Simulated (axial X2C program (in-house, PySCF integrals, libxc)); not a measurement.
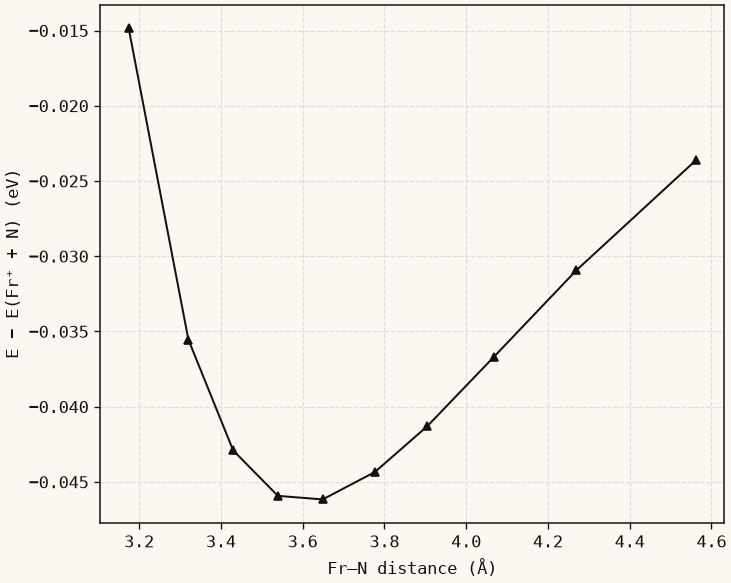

*Energy at 10 bond lengths, for one set of occupations held fixed; the line joins the points.*

A polynomial of degree 6 through 9 points gives rₑ = 3.604 Å, ωₑ = 59.49 cm⁻¹, ωₑxₑ = 2.8 cm⁻¹ and Bₑ = 0.09848 cm⁻¹. The minimum lies 0.05 eV below Fr⁺ + N, each computed as one determinant at the same level.

FrN⁺: relativistic diatomic calculation

FrN⁺, single determinant with M_S = 3/2 and |Λ| = 0. Computed at this level: PBE0, spin-free X2C-1e, Fr dyall-cv3z, N dyall-av3z (cores contracted) (axial X2C program (in-house, PySCF integrals, libxc)).

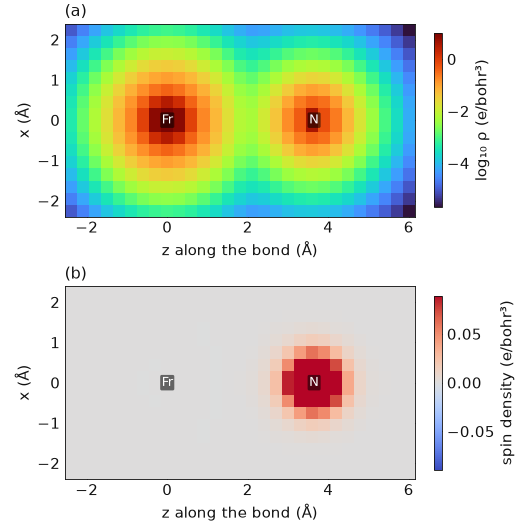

*(a) electron density on a logarithmic scale; (b) spin density, in a plane that holds the axis, at 3.65 Å, on points 0.3 Å apart (one half computed, the other mirrored); the structure near the nuclei is finer than these points.*

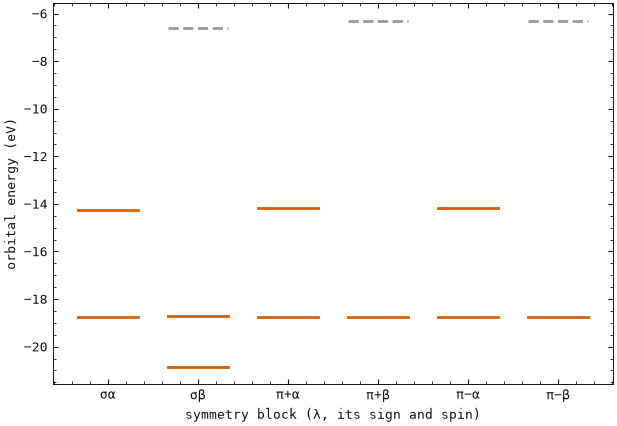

*Orbital energies near the frontier at 3.65 Å, filled (solid) and empty (dashed); a label such as π−α means λ = −1 and α spin.*

The highest filled orbital (π−α; 100 % N p) lies at −14.17 eV, the lowest empty one (σβ; 87 % N p, 8 % Fr s) at −6.60 eV.

Input and output of the run follow.

**The input**
```
{"zs": [87, 7], "q": 1, "bas": ["dyall-cv3z", "dyall-av3z"], "levels": ["PBE0", "HF", "B97-3"], "cc": true, "r0": 2.78, "thr": -2.0, "nmax": 90, "npts": 10, "nst": 2, "ntry": 6}
```

The line is the task of a batch: nuclear charges, charge, bases, the levels to run, a first guess of the distance and further settings. This report covers PBE0 without spin-orbit coupling. The log is that of the reference distance 3.649 Å, started from orbitals converged before.

The run was one of a batch that the task file lists, launched with:
```bash
python <driver script> task.json out
```

**Output**
```
spin-free X2C-1e  PBE0
basis functions 238  fitting functions 1216  grid points 5089
iter        total energy     max residual
   1     -24319.742717010     1.99e-05
   2     -24319.742717013     1.08e-05
converged
one-electron -33287.84141847  Coulomb 9325.06930308  exact exchange -109.66545828  xc functional -335.62219499  nuclear repulsion 88.31705164
```

**The points of the curve**

| R (Å) | E (hartree) | dipole (D; origin at the first atom, positive when the second is positive) | highest filled (eV) | lowest empty (eV) |
| --- | --- | --- | --- | --- |
| 3.175 | −24319.741566 | 0.63 | −14.73 | −7.12 |
| 3.321 | −24319.742327 | 0.58 | −14.55 | −6.96 |
| 3.430 | −24319.742597 | 0.55 | −14.41 | −6.84 |
| 3.539 | −24319.742708 | 0.52 | −14.29 | −6.72 |
| 3.649 | −24319.742717 | 0.49 | −14.17 | −6.60 |
| 3.777 | −24319.742650 | 0.45 | −14.04 | −6.47 |
| 3.904 | −24319.742539 | 0.42 | −13.91 | −6.35 |
| 4.069 | −24319.742368 | 0.38 | −13.76 | −6.20 |
| 4.269 | −24319.742158 | 0.35 | −13.59 | −6.02 |
| 4.561 | −24319.741889 | 0.30 | −13.37 | −5.80 |

**Results in brief**

| quantity | value |
| --- | --- |
| outcome | converged |
| bond length rₑ | 3.604 Å |
| ωₑ | 59.49 cm⁻¹ |
| energy at the minimum | −24319.74272 hartree |
| depth below the fragments | 0.05 eV |
| largest ⟨S²⟩ along the curve | 3.75 |
| hardware | 1 thread of Arm Neoverse V1, 24 GiB of memory available, shared host |
| wall time | 6.8 s |
| peak memory | 0.92 GiB |
